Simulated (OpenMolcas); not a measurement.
# NOF (nitrosyl fluoride), step by step

Wanted: a single-point energy (HF/STO-3G), then a single-point energy (CASSCF(2,2)/STO-3G), then a single-point energy (CASPT2(2,2)/STO-3G), then the energy (SC-NEVPT2(2,2)/STO-3G), then the energy (MRCI(2,2)/STO-3G) of NOF (nitrosyl fluoride). 

The calculation is run with OpenMolcas 26.06.

1 further run of the same task is left out (it didn't finish).

## Step 1: The molecule

NOF has 3 atoms, charge 0, and is taken as a singlet. SMILES: `O=NF`. The shape is that of a PBE0-D4/def2-TZVP optimisation.

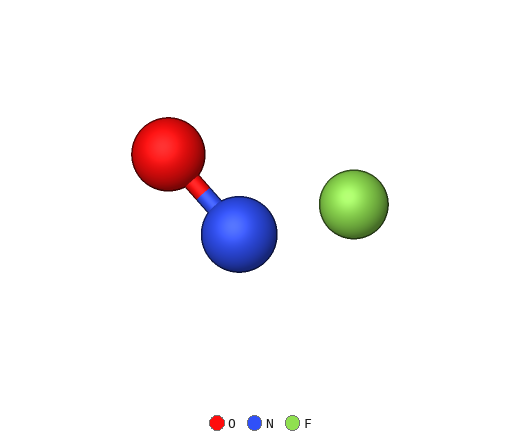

Viewed from a chosen angle; oxygen red, nitrogen blue, fluorine green.

## Step 2: The energy at HF/STO-3G (run 1)

geom.xyz

```xyz
3

O      0.868350     0.242970     0.504740
N      0.148930    -0.482540     0.029910
F     -1.017290     0.239580    -0.534650
```

step1.input

```
* FNO Hartree-Fock
&GATEWAY
BasLib
$CurrDir
Coord
geom.xyz
Basis
STO-3G
Group
NoSym
&SEWARD
&SCF
PrOrbitals
1 1
```

The basis set STO-3G is read from a file made from the Basis Set Exchange's data (not shown).

Started as:

```
export MOLCAS_MEM=1860
pymolcas step1.input > step1.log
```

Log:

```text
--- Start Module: gateway ---
[...]
--- Stop Module: gateway /rc=_RC_ALL_IS_WELL_ ---
--- Start Module: seward ---
[...]
      Basis functions           15
--- Stop Module: seward /rc=_RC_ALL_IS_WELL_ ---
--- Start Module: scf ---
[...]
       Convergence after  11 Iterations
[...]
::    Total SCF energy                               -225.4984134234
[...]
      Total spin, S                                     0.0000000000
[...]
      Total electronic charge=   24.000000
      Total            charge=   -0.000000
[...]
      Dipole Moment (debye):
      Origin of the operator (angstrom)=   -0.0684    0.0343   -0.0340
                   X=  2.9868E-01               Y=  1.2920E-01               Z=  1.7854E-01           Total=  3.7118E-01
      Quadrupole Moment (debye*angstrom):
[...]
--- Stop Module: scf /rc=_RC_ALL_IS_WELL_ ---
[...]
```

It took 1.6 s on 1 thread of Arm Neoverse V1, shared host; peak memory 0.37 GiB.

## Step 3: The energy at CASSCF(2,2)/STO-3G (run 2)

geom.xyz is that of step 2.

step2.inp

```
* FNO CASSCF

&GATEWAY
 BasLib = $CurrDir
 Coord = geom.xyz
 Basis = STO-3G
 Group = NoSym

&SEWARD

&RASSCF
 FileOrb = $CurrDir/step1.ScfOrb
 Spin = 1
 Nactel = 2 0 0
 Inactive = 11
 Ras2 = 2
 OrbListing = Nothing
 OrbAppear = Compact
```

The basis set STO-3G is read from a file made from the Basis Set Exchange's data (not shown).

Started as:

```
export MOLCAS_MEM=1860
pymolcas step2.inp > step2.log
```

Log:

```text
--- Start Module: gateway ---
[...]
--- Stop Module: gateway /rc=_RC_ALL_IS_WELL_ ---
--- Start Module: seward ---
[...]
      Basis functions           15
--- Stop Module: seward /rc=_RC_ALL_IS_WELL_ ---
--- Start Module: rasscf ---
[...]
      Number of active orbitals                  2
[...]
      Spin quantum number                      0.0
[...]
      Active orbitals                            2
[...]
      Number of CSFs                             3
[...]
      Number of root(s) required                 1
[...]
      Convergence after 17 iterations
[...]
      printout of CI-coefficients larger than  0.05 for root  1
      energy=    -225.504482
      conf/sym  11     Coeff  Weight
             1  20   0.99731 0.99463
             3  02  -0.07329 0.00537
      Natural orbitals and occupation numbers for root  1
      sym 1:   1.989257   0.010743
      ************************************************************************************************************************
      *                                                    Final results                                                     *
[...]
::    RASSCF root number  1 Total energy:   -225.50448209
[...]
      Total electronic charge=   24.000000
      Total            charge=   -0.000000
[...]
      Dipole Moment (debye):
      Origin of the operator (angstrom)=   -0.0684    0.0343   -0.0340
                   X=  3.0260E-01               Y=  1.0656E-01               Z=  1.7826E-01           Total=  3.6701E-01
      Quadrupole Moment (debye*angstrom):
[...]
--- Stop Module: rasscf /rc=_RC_ALL_IS_WELL_ ---
[...]
```

It took 1.8 s on 1 thread of Arm Neoverse V1, shared host; peak memory 0.37 GiB.

## Step 4: A single-point energy at CASPT2(2,2)/STO-3G (run 3)

geom.xyz is that of step 3.

step3.input

```
&GATEWAY
  BasLib = $CurrDir
  Coord = geom.xyz
  Basis = STO-3G
  Group = NoSym

&SEWARD

&RASSCF
  FileOrb = $CurrDir/step2.RasOrb
  Spin = 1
  Nactel = 2 0 0
  Inactive = 11
  Ras2 = 2
  OrbListing = Nothing
  OrbAppear = Compact

&CASPT2
  Imaginary = 0.1
  Frozen = 3
```

The basis set STO-3G is read from a file made from the Basis Set Exchange's data (not shown).

Started as:

```
export MOLCAS_MEM=1860
pymolcas step3.input > step3.log
```

Log:

```text
--- Start Module: gateway ---
[...]
--- Stop Module: gateway /rc=_RC_ALL_IS_WELL_ ---
[...]
      Basis functions           15
[...]
--- Start Module: rasscf ---
[...]
      Number of active orbitals                  2
[...]
      Spin quantum number                      0.0
[...]
      Active orbitals                            2
[...]
      Number of CSFs                             3
[...]
      Number of root(s) required                 1
[...]
      Convergence after  4 iterations
[...]
      printout of CI-coefficients larger than  0.05 for root  1
      energy=    -225.504482
      conf/sym  11     Coeff  Weight
             1  20   0.99731 0.99463
             3  02  -0.07329 0.00537
      Natural orbitals and occupation numbers for root  1
      sym 1:   1.989257   0.010743
      ************************************************************************************************************************
      *                                                    Final results                                                     *
[...]
::    RASSCF root number  1 Total energy:   -225.50448209
[...]
      Total electronic charge=   24.000000
      Total            charge=   -0.000000
[...]
      Dipole Moment (debye):
      Origin of the operator (angstrom)=   -0.0684    0.0343   -0.0340
                   X=  3.0260E-01               Y=  1.0656E-01               Z=  1.7826E-01           Total=  3.6702E-01
      Quadrupole Moment (debye*angstrom):
[...]
--- Stop Module: rasscf /rc=_RC_ALL_IS_WELL_ ---
--- Start Module: caspt2 ---
[...]
      E2 (Variational):          -0.1384923609
      Total energy:            -225.6429744545
[...]
      Reference weight:           0.93769
[...]
::    CASPT2 Root  1     Total energy:   -225.64297445
[...]
--- Stop Module: caspt2 /rc=_RC_ALL_IS_WELL_ ---
[...]
```

Run time: 1.6 s. Hardware: 1 thread of Arm Neoverse V1, shared host; peak memory 0.37 GiB.

## Step 5: The energy at SC-NEVPT2(2,2)/STO-3G (run 4)

geom.xyz is that of step 4.

step4.inp

```
&GATEWAY
BASLIB
$CurrDir
COORD
geom.xyz
BASIS
STO-3G
GROUP
NoSym
&SEWARD
&RASSCF
FILEORB
$CurrDir/step2.RasOrb
SPIN
1
NACTEL
2 0 0
INACTIVE
11
RAS2
2
ORBLISTING
Nothing
ORBAPPEAR
Compact
&CASPT2
SC-NEVPT2
FROZEN
3
```

The basis set STO-3G is read from a file made from the Basis Set Exchange's data (not shown).

Started as:

```
export MOLCAS_MEM=1860
pymolcas step4.inp > step4.log
```

Log:

```text
--- Start Module: gateway ---
[...]
--- Stop Module: gateway /rc=_RC_ALL_IS_WELL_ ---
[...]
      Basis functions           15
[...]
--- Start Module: rasscf ---
[...]
      Number of active orbitals                  2
[...]
      Spin quantum number                      0.0
[...]
      Active orbitals                            2
[...]
      Number of CSFs                             3
[...]
      Number of root(s) required                 1
[...]
      Convergence after  4 iterations
[...]
      printout of CI-coefficients larger than  0.05 for root  1
      energy=    -225.504482
      conf/sym  11     Coeff  Weight
             1  20   0.99731 0.99463
             3  02  -0.07329 0.00537
      Natural orbitals and occupation numbers for root  1
      sym 1:   1.989257   0.010743
      ************************************************************************************************************************
      *                                                    Final results                                                     *
[...]
::    RASSCF root number  1 Total energy:   -225.50448209
[...]
      Total electronic charge=   24.000000
      Total            charge=   -0.000000
[...]
      Dipole Moment (debye):
      Origin of the operator (angstrom)=   -0.0684    0.0343   -0.0340
                   X=  3.0260E-01               Y=  1.0656E-01               Z=  1.7826E-01           Total=  3.6702E-01
      Quadrupole Moment (debye*angstrom):
[...]
--- Stop Module: rasscf /rc=_RC_ALL_IS_WELL_ ---
--- Start Module: caspt2 ---
[...]
      E2 (Variational):          -0.1301419866
[...]
      E2 (Variational):          -0.1301407098
      Total energy:            -225.6346228034
[...]
      Reference weight:           0.94526
[...]
::    SC-NEVPT2 Root  1     Total energy:   -225.63462280
[...]
--- Stop Module: caspt2 /rc=_RC_ALL_IS_WELL_ ---
[...]
```

Wall time 1.7 s (1 thread of Arm Neoverse V1, shared host); peak memory 0.37 GiB.

## Step 6: The energy at MRCI(2,2)/STO-3G (run 5)

geom.xyz is that of step 5.

step5.input

```
&GATEWAY
BasLib
$CurrDir
Coord
geom.xyz
Basis
STO-3G
Group
NoSym
&SEWARD
&RASSCF
FileOrb
$CurrDir/step2.RasOrb
Spin
1
Nactel
2 0 0
Inactive
11
Ras2
2
OrbListing
Nothing
OrbAppear
Compact
&MOTRA
LumOrb
Frozen
3
&GUGA
Electrons
18
Spin
1
Inactive
8
Active
2
CIAll
1
&MRCI
SDCI
```

The basis set STO-3G is read from a file made from the Basis Set Exchange's data (not shown).

Started as:

```
export MOLCAS_MEM=1860
pymolcas step5.input > step5.log
```

Log:

```text
--- Start Module: gateway ---
[...]
--- Stop Module: gateway /rc=_RC_ALL_IS_WELL_ ---
[...]
      Basis functions           15
[...]
      Number of active orbitals                  2
[...]
      Spin quantum number                      0.0
[...]
      Active orbitals                            2
[...]
      Number of CSFs                             3
[...]
      Number of root(s) required                 1
[...]
      Convergence after  4 iterations
[...]
      printout of CI-coefficients larger than  0.05 for root  1
      energy=    -225.504482
      conf/sym  11     Coeff  Weight
             1  20   0.99731 0.99463
             3  02  -0.07329 0.00537
      Natural orbitals and occupation numbers for root  1
      sym 1:   1.989257   0.010743
      ************************************************************************************************************************
      *                                                    Final results                                                     *
[...]
::    RASSCF root number  1 Total energy:   -225.50448209
[...]
      Dipole Moment (debye):
      Origin of the operator (angstrom)=   -0.0684    0.0343   -0.0340
                   X=  3.0260E-01               Y=  1.0656E-01               Z=  1.7826E-01           Total=  3.6702E-01
      Quadrupole Moment (debye*angstrom):
[...]
--- Start Module: guga ---
[...]
--- Stop Module: guga /rc=_RC_ALL_IS_WELL_ ---
[...]
       (But an ACPF correction will be computed)
       USE THE DEFAULT ACPF G-VALUE GFAC=  0.11111111111111110
[...]
                      CI ENERGY:  -225.66453446
[...]
                ACPF CORRECTION:    -0.01607441
[...]
      Total electronic charge=   24.000000
      Total            charge=   -0.000000
[...]
     ACPF CORRECTION:     -0.01607441
[...]
  CI State   1     Total energy:   -225.66453446     QDav:     -0.01831362     QACPF:     -0.01607441
[...]
```

Run time: 1.9 s. Hardware: 1 thread of Arm Neoverse V1, shared host; peak memory 0.37 GiB.

## Step 7: Results

| quantity | value |
| --- | --- |
| run 1, HF/STO-3G: total energy | -225.49841 Eh |
| run 1, HF/STO-3G: dipole moment | 0.37 D |
| run 1, HF/STO-3G: HOMO energy | -9.70 eV |
| run 1, HF/STO-3G: LUMO energy | 5.73 eV |
| run 1, HF/STO-3G: HOMO–LUMO gap | 15.43 eV |
| run 2, CASSCF(2,2)/STO-3G: total energy | -225.50448 Eh |
| run 2, CASSCF(2,2)/STO-3G: dipole moment (CASSCF density) | 0.37 D |
| run 3, CASPT2(2,2)/STO-3G: total energy | -225.64297 Eh |
| run 3, CASPT2(2,2)/STO-3G: dipole moment (CASSCF density) | 0.37 D |
| run 4, SC-NEVPT2(2,2)/STO-3G: total energy | -225.63462 Eh |
| run 4, SC-NEVPT2(2,2)/STO-3G: dipole moment (CASSCF density) | 0.37 D |
| run 5, MRCI(2,2)/STO-3G: total energy | -225.66453 Eh |
| run 5, MRCI(2,2)/STO-3G: dipole moment (CASSCF density) | 0.37 D |

In words: Mulliken charges (run 4, SC-NEVPT2(2,2)/STO-3G) of the CASSCF density run from -0.10 on F3 to +0.17 on N2.
